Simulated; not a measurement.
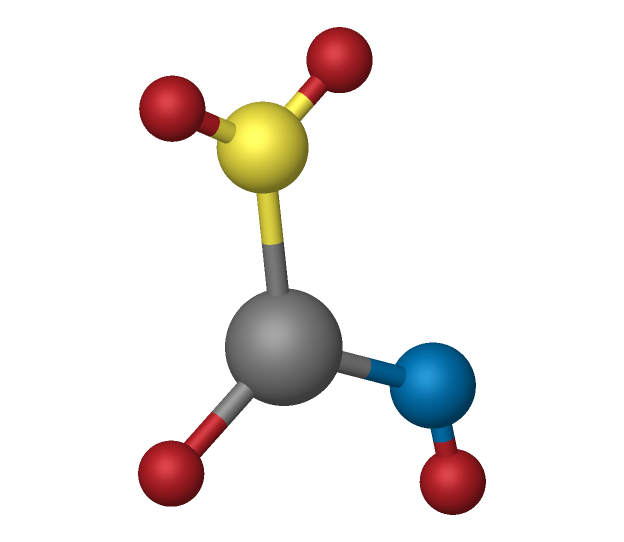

Rendered structure (ball-and-stick style). Colours: carbon yellow, aluminium grey, oxygen blue, hydrogen red.

Charge 0, doublet. Computed geometry: PBE0-D4/def2-TZVP optimisation. No frequency run is at hand to confirm it as a minimum.

Which formula does it have?

Answer. CH₄AlO, 7 atoms: 1 carbon, 4 hydrogen, 1 aluminium and 1 oxygen.

Count the bonded pairs by element.

Answer. 2 C–H, 1 C–Al, 1 Al–O, 1 Al–H, 1 O–H.

More results for the same structure follow; atom numbers are the same in all pictures, views and colours differ.

**Shape**

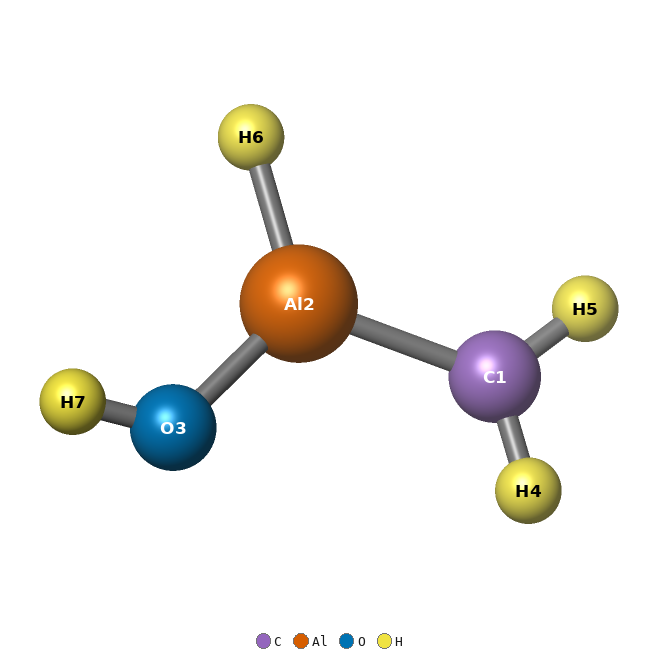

The atoms are numbered. No frequency run is at hand to confirm it as a minimum.

What is the geometry at C1?

Answer. C1 has 3 neighbours (Al2 at 1.92, H4 at 1.09, H5 at 1.09 Å); the arrangement is trigonal planar.

Describe the coordination of atom 2.

Answer. Al2 has 3 neighbours (C1 at 1.92, O3 at 1.70, H6 at 1.58 Å); the arrangement is trigonal planar.

How are the neighbours of atom 3 arranged?

Answer. O3 has 2 neighbours (Al2 at 1.70, H7 at 0.96 Å); the arrangement is bent.

**Electronic properties**

No frequency run is at hand to confirm it as a minimum. Method: UKS PBE0-D4/def2-TZVPP.

What is the dispersion correction?

Answer. −7.3 kJ/mol.

Estimate the ⟨S²⟩ of the determinant.

Answer. 0.754.

Give the HOMO energy (Kohn–Sham orbital) at this level.

Answer. −7.15 eV.

**Dipole moment**

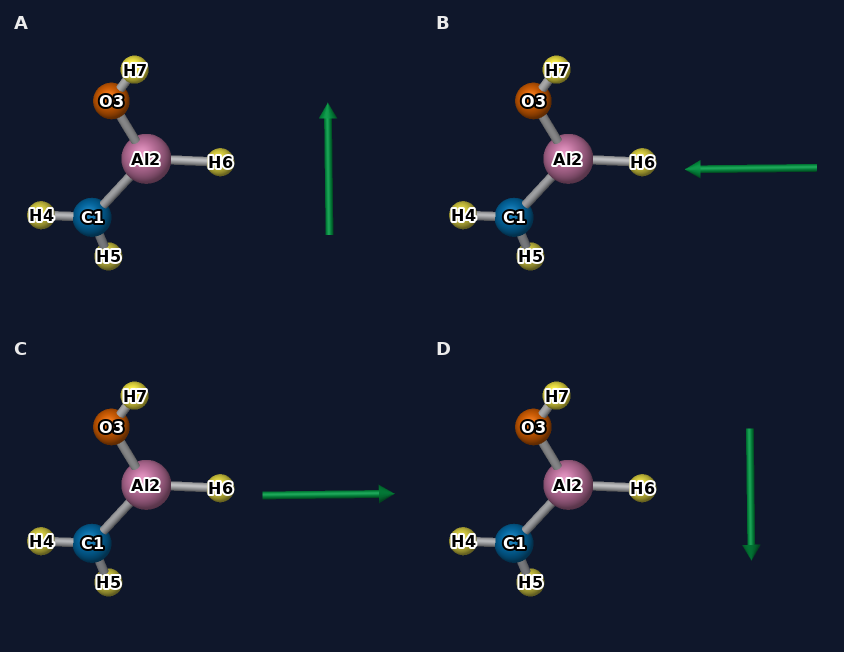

The same molecule four times, each with an arrow. No frequency run is at hand to confirm it as a minimum. Method: UKS PBE0-D4/def2-TZVP.

Which arrow points along the dipole moment, from the negative to the positive end?

Answer. C. The dipole moment is 0.55 D; it points from the side of H4 to the side of H6 (the outermost atoms at the two ends).

**Charges**

The questions are on Mulliken charges. No frequency run is at hand to confirm it as a minimum. Properties computed with UKS PBE0-D4/def2-TZVP.

List the Mulliken charges.

| atom | value (e) |
| --- | --- |
| C1 | −0.47 |
| Al2 | 0.51 |
| O3 | −0.55 |
| H4 | 0.15 |
| H5 | 0.15 |
| H6 | −0.10 |
| H7 | 0.31 |

Mulliken values depend strongly on the basis set and can even reverse the polarity of a bond.

Wall time of the runs with 7 atoms in the input: PBE0-D4/def2-TZVPP, 2.5 s; PBE0-D4/def2-TZVP relaxation, 38 s. They ran on 2 threads of Arm Neoverse V2. Launch command: `dft run in.yaml --threads 2 --pin off --events-out ev --progress --plain --max-ram 4352MiB`. Each time covers all that its run computed. The hosts were shared with other jobs. The program was a development build.
